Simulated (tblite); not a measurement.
**Geometry relaxation of C4H10FNSi2 (part 1 of 3)**

The run: geometry relaxation of C4H10FNSi2, SMILES F[SiH2]N(C[SiH3])C1C=C1. Method and program: GFN2-xTB geometry optimisation, gas phase (tblite 0.8.0).

It belongs to a series of runs on one base structure; here: C-C bond made double.

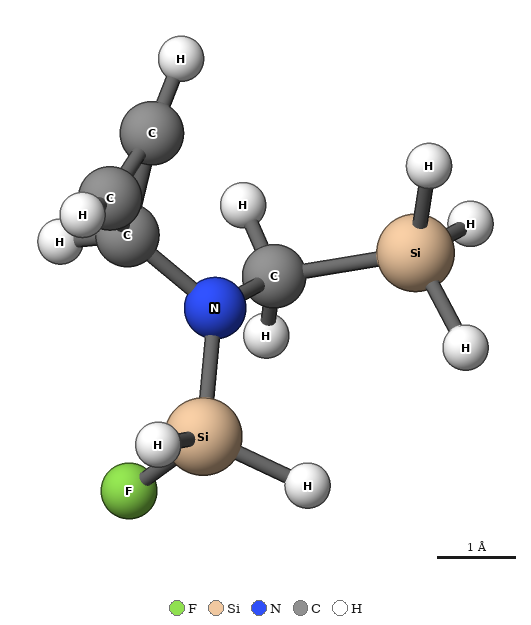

Fig. 1: The starting structure (ball-and-stick view, seen at a tilt). Bond lengths as drawn: C–C 1.30 to 1.44 Å, C–H 1.05 to 1.10 Å, C–N 1.49 Å, C–Si 1.89 Å, F–Si 1.60 Å, H–Si 1.48 to 1.49 Å and N–Si 1.72 Å.

**The input**
```
{"job": {"kind": "relax", "xc": "GFN2-xTB", "basis": "xTB"}, "charge": 0, "multiplicity": 1}
F      0.017500    -2.943600    -0.997400
Si     0.164500    -2.080600     0.338800
N     -0.139300    -0.434800    -0.074400
C      0.820000     0.352800    -0.905400
Si     2.111100     1.226700     0.155300
C     -1.537400     0.016100    -0.333100
C     -2.407700     0.225000     0.783600
C     -1.941000     1.289800     0.203900
H     -0.808700    -2.537900     1.363600
H      1.557600    -2.191700     0.846200
H      1.311800    -0.304100    -1.634400
H      0.307800     1.113300    -1.487700
H      1.478400     2.217700     1.075200
H      2.900300     0.254000     0.952100
H      3.056300     1.967200    -0.733400
H     -1.998700    -0.290300    -1.250400
H     -3.004800    -0.210300     1.551600
H     -1.896600     2.337100     0.134300
```

The first line tells a small driver script what to run in tblite; the rest is the geometry in Å.

Run as:
```bash
OMP_NUM_THREADS=1 python <driver script> task.json out
```

**What the program printed**
```
step      E/eV     max force
  0    -673.48226    3.341
  1    -673.64429    2.438
  2    -673.69257    1.934
  3    -673.73897    0.474
  4    -673.76241    0.335
  5    -673.77898    0.358
  6    -673.78532    0.240
  7    -673.79170    0.211
  8    -673.79704    0.233
  9    -673.80320    0.240
 10    -673.80883    0.159
 11    -673.81352    0.148
 12    -673.81651    0.137
 13    -673.81825    0.128
 14    -673.81960    0.096
 15    -673.82101    0.101
 16    -673.82244    0.123
 17    -673.82381    0.109
 18    -673.82512    0.081
 19    -673.82631    0.090
 20    -673.82737    0.079
 21    -673.82842    0.076
 22    -673.82969    0.101
 23    -673.83135    0.106
 24    -673.83341    0.125
 25    -673.83550    0.099
 26    -673.83729    0.088
 27    -673.83881    0.101
 28    -673.84020    0.091
 29    -673.84146    0.083
 30    -673.84265    0.084
 31    -673.84382    0.088
 32    -673.84498    0.087
 33    -673.84616    0.092
 34    -673.84730    0.077
 35    -673.84830    0.067
 36    -673.84912    0.085
 37    -673.84979    0.082
 38    -673.85044    0.066
 39    -673.85132    0.079
 40    -673.85256    0.096
 41    -673.85401    0.112
 42    -673.85514    0.077
 43    -673.85572    0.045
 44    -673.85611    0.051
 45    -673.85676    0.087
 46    -673.85799    0.143
 47    -673.85999    0.181
 48    -673.86221    0.163
 49    -673.86399    0.105
 50    -673.86510    0.077
 51    -673.86592    0.083
 52    -673.86692    0.084
 53    -673.86780    0.070
 54    -673.86844    0.057
 55    -673.86905    0.065
 56    -673.86987    0.074
 57    -673.87124    0.084
 58    -673.87229    0.068
 59    -673.87330    0.069
 60    -673.87418    0.076
 61    -673.87523    0.077
 62    -673.87641    0.064
 63    -673.87745    0.063
 64    -673.87813    0.061
 65    -673.87862    0.051
 66    -673.87909    0.052
 67    -673.87958    0.056
 68    -673.88003    0.061
 69    -673.88038    0.050
 70    -673.88068    0.038
 71    -673.88098    0.035
 72    -673.88124    0.036
 73    -673.88148    0.042
 74    -673.88178    0.042
 75    -673.88224    0.056
 76    -673.88288    0.063
 77    -673.88355    0.051
 78    -673.88401    0.044
 79    -673.88429    0.045
 80    -673.88456    0.042
 81    -673.88493    0.047
 82    -673.88545    0.053
 83    -673.88606    0.059
 84    -673.88658    0.043
 85    -673.88694    0.049
 86    -673.88719    0.035
 87    -673.88738    0.029
 88    -673.88760    0.031
 89    -673.88786    0.039
 90    -673.88821    0.048
 91    -673.88865    0.060
 92    -673.88921    0.074
 93    -673.88979    0.074
 94    -673.89038    0.048
 95    -673.89090    0.053
 96    -673.89147    0.059
 97    -673.89225    0.067
 98    -673.89393    0.100
 99    -673.89634    0.120
100    -673.90034    0.157
101    -673.89825    0.423
102    -673.90921    0.220
103    -673.91294    0.153
104    -673.91521    0.305
105    -673.91980    0.174
106    -673.92527    0.178
107    -673.94034    0.362
108    -673.94345    0.738
109    -673.95079    0.276
110    -673.95399    0.902
111    -673.96208    0.240
112    -673.96610    0.323
113    -673.97175    0.219
114    -673.97658    0.158
115    -673.97868    0.110
116    -673.98027    0.122
117    -673.98184    0.121
118    -673.98289    0.185
119    -673.98514    0.149
120    -673.98695    0.084
121    -673.98857    0.082
122    -673.98963    0.119
123    -673.99103    0.104
124    -673.99236    0.072
125    -673.99330    0.084
126    -673.99404    0.070
127    -673.99475    0.078
128    -673.99557    0.069
129    -673.99637    0.066
130    -673.99713    0.065
131    -673.99784    0.053
132    -673.99857    0.047
133    -673.99934    0.052
134    -674.00016    0.067
135    -674.00106    0.072
136    -674.00207    0.069
137    -674.00307    0.070
138    -674.00375    0.083
139    -674.00480    0.081
140    -674.00563    0.058
141    -674.00630    0.051
142    -674.00681    0.056
143    -674.00732    0.045
144    -674.00789    0.067
145    -674.00844    0.051
146    -674.00888    0.048
147    -674.00920    0.028
148    -674.00938    0.030
149    -674.00953    0.031
150    -674.00968    0.026
151    -674.00983    0.029
152    -674.01004    0.032
153    -674.01033    0.036
154    -674.01065    0.041
155    -674.01091    0.031
156    -674.01110    0.067
157    -674.01125    0.039
158    -674.01145    0.032
159    -674.01171    0.039
160    -674.01202    0.037
161    -674.01239    0.042
162    -674.01278    0.040
163    -674.01316    0.037
164    -674.01344    0.034
165    -674.01367    0.031
166    -674.01391    0.033
167    -674.01419    0.040
168    -674.01455    0.059
169    -674.01501    0.065
170    -674.01554    0.054
171    -674.01603    0.061
172    -674.01645    0.051
173    -674.01682    0.061
174    -674.01727    0.076
175    -674.01783    0.069
176    -674.01890    0.062
177    -674.01931    0.058
178    -674.01978    0.061
179    -674.02019    0.038
180    -674.02050    0.028
181    -674.02065    0.024
182    -674.02077    0.020
183    -674.02083    0.018
184    -674.02091    0.024
185    -674.02098    0.027
186    -674.02107    0.028
187    -674.02116    0.019
188    -674.02123    0.015
189    -674.02128    0.018
190    -674.02132    0.021
191    -674.02134    0.022
192    -674.02136    0.018
193    -674.02137    0.010
```

**Trajectory as extended XYZ (Å, eV, eV/Å), 27 of the 194 frames kept, from step=0 to step=193**
```
18
Properties=species:S:1:pos:R:3:forces:R:3 step=0 energy=-673.48226
F     0.0175   -2.9436   -0.9974    0.0050  -0.5780  -0.3180
Si    0.1645   -2.0806    0.3388    0.2420   0.7910   1.0650
N    -0.1393   -0.4348   -0.0744   -0.8030   0.6260  -1.0550
C     0.8200    0.3528   -0.9054   -0.0300  -0.7130   0.3020
Si    2.1111    1.2267    0.1553    0.6370   0.4000   0.5720
C    -1.5374    0.0161   -0.3331    2.5340  -1.8390  -1.1650
C    -2.4077    0.2250    0.7836   -1.3710   0.2870   1.9450
C    -1.9410    1.2898    0.2039   -0.5920   1.3660   0.8160
H    -0.8087   -2.5379    1.3636    0.2570   0.1610  -0.5970
H     1.5576   -2.1917    0.8462   -0.5120  -0.0300  -0.3770
H     1.3118   -0.3041   -1.6344   -0.0740   0.0400   0.0470
H     0.3078    1.1133   -1.4877   -0.3870  -0.0890  -0.0150
H     1.4784    2.2177    1.0752    0.1340  -0.3470  -0.3010
H     2.9003    0.2540    0.9521   -0.2280   0.2420  -0.1910
H     3.0563    1.9672   -0.7334   -0.3090  -0.2190   0.1980
H    -1.9987   -0.2903   -1.2504    0.2990  -0.5340  -0.8140
H    -3.0048   -0.2103    1.5516    0.1030   0.0080  -0.0860
H    -1.8966    2.3371    0.1343    0.0960   0.4280  -0.0260
18
Properties=species:S:1:pos:R:3:forces:R:3 step=7 energy=-673.79170
F     0.0330   -2.9825   -0.9481    0.0460  -0.2040   0.0270
Si    0.1685   -2.0271    0.3536    0.0140  -0.0350   0.0200
N    -0.1620   -0.4265   -0.1411    0.0740   0.0170   0.1450
C     0.8292    0.3434   -0.8962   -0.0900  -0.0010  -0.0520
Si    2.1308    1.2323    0.1747   -0.0240  -0.0220   0.0110
C    -1.5173    0.0064   -0.3400    0.0430   0.0390   0.0370
C    -2.4188    0.2469    0.8284   -0.0080  -0.0940  -0.0410
C    -1.9659    1.3125    0.2363    0.0150   0.0670  -0.0740
H    -0.8083   -2.5177    1.3028   -0.1530   0.0570  -0.0320
H     1.5364   -2.1893    0.8026    0.0950   0.0590  -0.0760
H     1.3177   -0.3059   -1.6297    0.0550   0.0120  -0.0060
H     0.2803    1.0873   -1.4747   -0.0050   0.0780  -0.0860
H     1.4798    2.1961    1.0623   -0.0390  -0.0120   0.0290
H     2.8941    0.2625    0.9537    0.0200  -0.0220   0.0490
H     3.0354    1.9541   -0.7254   -0.0060  -0.0030  -0.0240
H    -1.9352   -0.3362   -1.2886   -0.0830   0.0500  -0.0020
H    -3.0146   -0.2190    1.5757    0.0690   0.0460   0.0020
H    -1.8919    2.3690    0.1419   -0.0220  -0.0300   0.0730
18
Properties=species:S:1:pos:R:3:forces:R:3 step=15 energy=-673.82101
F     0.0665   -3.0826   -0.8851    0.0040  -0.0410  -0.0170
Si    0.1713   -2.0317    0.3473   -0.0040   0.0060  -0.0060
N    -0.1520   -0.4241   -0.1391   -0.0360  -0.0290  -0.0290
C     0.8286    0.3508   -0.9046   -0.0630  -0.0680  -0.0390
Si    2.1237    1.2274    0.1811   -0.0320   0.0010  -0.0080
C    -1.5079    0.0108   -0.3385   -0.0170   0.0670  -0.0130
C    -2.4154    0.2474    0.8242    0.0460  -0.0660   0.0350
C    -1.9647    1.3164    0.2365    0.0360   0.0390   0.0280
H    -0.8715   -2.4689    1.2541   -0.0020   0.0320   0.0240
H     1.5596   -2.1540    0.7483    0.0050   0.0210   0.0370
H     1.3265   -0.2972   -1.6313    0.0530  -0.0290  -0.0280
H     0.2792    1.0868   -1.4963    0.0150   0.0440   0.0110
H     1.4596    2.1760    1.0721   -0.0390   0.0290   0.0410
H     2.8885    0.2644    0.9683    0.0090  -0.0270   0.0210
H     3.0214    1.9434   -0.7269    0.0390   0.0390  -0.0170
H    -1.9304   -0.3230   -1.2886   -0.0360   0.0160  -0.0150
H    -2.9899   -0.2115    1.5906    0.0100  -0.0070  -0.0110
H    -1.9020    2.3758    0.1762    0.0130  -0.0280  -0.0150
18
Properties=species:S:1:pos:R:3:forces:R:3 step=22 energy=-673.82969
F     0.0833   -3.1347   -0.8583   -0.0020   0.0080   0.0230
Si    0.1671   -2.0392    0.3375   -0.0150   0.0690  -0.0020
N    -0.1602   -0.4440   -0.1843   -0.0270   0.0190  -0.0460
C     0.8322    0.3406   -0.9234   -0.0390  -0.0080   0.0170
Si    2.1098    1.2288    0.1834   -0.0300  -0.0410  -0.0100
C    -1.5125    0.0179   -0.3501    0.0300   0.0300   0.0020
C    -2.3890    0.2390    0.8388   -0.0250   0.0340  -0.0290
C    -1.9447    1.3176    0.2617    0.0230  -0.0360  -0.0580
H    -0.8876   -2.4288    1.2526    0.0160  -0.0250   0.0090
H     1.5541   -2.1247    0.7557   -0.0160  -0.0170   0.0270
H     1.3448   -0.3044   -1.6462   -0.0090   0.0740   0.0030
H     0.2920    1.0939   -1.5033    0.0220  -0.0510  -0.0600
H     1.4351    2.1677    1.0820   -0.0200  -0.0070  -0.0180
H     2.8747    0.2664    0.9724    0.0080  -0.0180   0.0210
H     3.0173    1.9513   -0.7141   -0.0110   0.0230   0.0150
H    -1.9614   -0.2933   -1.2983    0.0060   0.0270   0.0490
H    -2.9716   -0.2256    1.5965    0.0570  -0.0040  -0.0030
H    -1.8922    2.3779    0.1858    0.0320  -0.0750   0.0600
18
Properties=species:S:1:pos:R:3:forces:R:3 step=30 energy=-673.84265
F     0.1040   -3.1914   -0.7910   -0.0090   0.0050  -0.0300
Si    0.1539   -2.0269    0.3359   -0.0060   0.0390  -0.0010
N    -0.1811   -0.4722   -0.2856    0.0300   0.0490  -0.0140
C     0.8295    0.3372   -0.9675    0.0380   0.0090  -0.0170
Si    2.0755    1.2148    0.1915   -0.0500   0.0070  -0.0310
C    -1.5231    0.0306   -0.3849    0.0350   0.0130  -0.0100
C    -2.3504    0.2268    0.8423    0.0110   0.0460   0.0210
C    -1.9028    1.3157    0.2882    0.0150  -0.0280  -0.0290
H    -0.8962   -2.3902    1.2643   -0.0480  -0.0200   0.0250
H     1.5242   -2.0921    0.8031    0.0480   0.0010   0.0170
H     1.3837   -0.2837   -1.6792   -0.0110  -0.0640   0.0270
H     0.3111    1.0836   -1.5767   -0.0200  -0.0070   0.0460
H     1.3687    2.1408    1.0793   -0.0250  -0.0280   0.0100
H     2.8462    0.2567    0.9887   -0.0620   0.0340  -0.0460
H     2.9877    1.9779   -0.6687   -0.0130  -0.0170   0.0100
H    -2.0194   -0.2387   -1.3199    0.0330   0.0080  -0.0140
H    -2.8941   -0.2584    1.6145    0.0050  -0.0030   0.0000
H    -1.8260    2.3757    0.2539    0.0280  -0.0460   0.0370
18
Properties=species:S:1:pos:R:3:forces:R:3 step=37 energy=-673.84979
F     0.1093   -3.1994   -0.7588    0.0060   0.0010  -0.0240
Si    0.1481   -2.0143    0.3469    0.0020  -0.0250  -0.0180
N    -0.1836   -0.4844   -0.3331    0.0130   0.0140   0.0140
C     0.8308    0.3274   -1.0011    0.0320   0.0180   0.0070
Si    2.0339    1.2227    0.1837    0.0090  -0.0130   0.0040
C    -1.5164    0.0400   -0.4069    0.0040  -0.0200   0.0160
C    -2.3162    0.2196    0.8411   -0.0050   0.0380   0.0070
C    -1.8647    1.3131    0.2998    0.0080  -0.0160   0.0800
H    -0.9119   -2.3727    1.2692   -0.0150   0.0130   0.0020
H     1.5129   -2.0717    0.8367    0.0130   0.0040   0.0050
H     1.4003   -0.3018   -1.6930   -0.0090   0.0060   0.0060
H     0.3163    1.0720   -1.6151   -0.0180  -0.0540  -0.0290
H     1.2996    2.1118    1.0869   -0.0240  -0.0030  -0.0320
H     2.7930    0.2587    0.9773    0.0000  -0.0150   0.0150
H     2.9669    1.9940   -0.6432   -0.0300   0.0270  -0.0030
H    -2.0277   -0.2031   -1.3402    0.0220   0.0060  -0.0150
H    -2.8390   -0.2746    1.6212   -0.0300  -0.0140  -0.0080
H    -1.7604    2.3691    0.3170    0.0230   0.0340  -0.0280
18
Properties=species:S:1:pos:R:3:forces:R:3 step=45 energy=-673.85676
F     0.1202   -3.2013   -0.7564    0.0210   0.0190   0.0400
Si    0.1469   -2.0153    0.3504   -0.0010  -0.0320  -0.0220
N    -0.1770   -0.4951   -0.3507   -0.0020  -0.0080  -0.0210
C     0.8333    0.3105   -1.0306    0.0350  -0.0030   0.0010
Si    1.9972    1.2267    0.1754   -0.0210  -0.0070  -0.0180
C    -1.4985    0.0558   -0.4034    0.0030  -0.0630   0.0100
C    -2.2916    0.2199    0.8509    0.0210   0.0350  -0.0250
C    -1.8107    1.3154    0.3383   -0.0570  -0.0160   0.0640
H    -0.9283   -2.3489    1.2668    0.0170  -0.0200  -0.0280
H     1.5033   -2.0582    0.8689   -0.0120  -0.0380  -0.0190
H     1.4193   -0.3274   -1.6993    0.0010  -0.0240   0.0170
H     0.3109    1.0249   -1.6733    0.0250  -0.0130   0.0010
H     1.2112    2.0837    1.0658   -0.0030   0.0090  -0.0110
H     2.7423    0.2547    0.9757    0.0120   0.0410  -0.0080
H     2.9234    2.0366   -0.6207   -0.0070   0.0080   0.0070
H    -2.0110   -0.1490   -1.3452   -0.0120   0.0060  -0.0070
H    -2.8206   -0.2939    1.6150   -0.0250   0.0400  -0.0130
H    -1.6791    2.3673    0.3608    0.0050   0.0660   0.0330
```

Time and hardware: the GFN2-xTB geometry optimisation behind this (18 atoms in its input) took 1.6 s on one thread of Arm Neoverse V1, with a peak memory of 0.18 GiB. The host was shared with other jobs, which can slow a run.
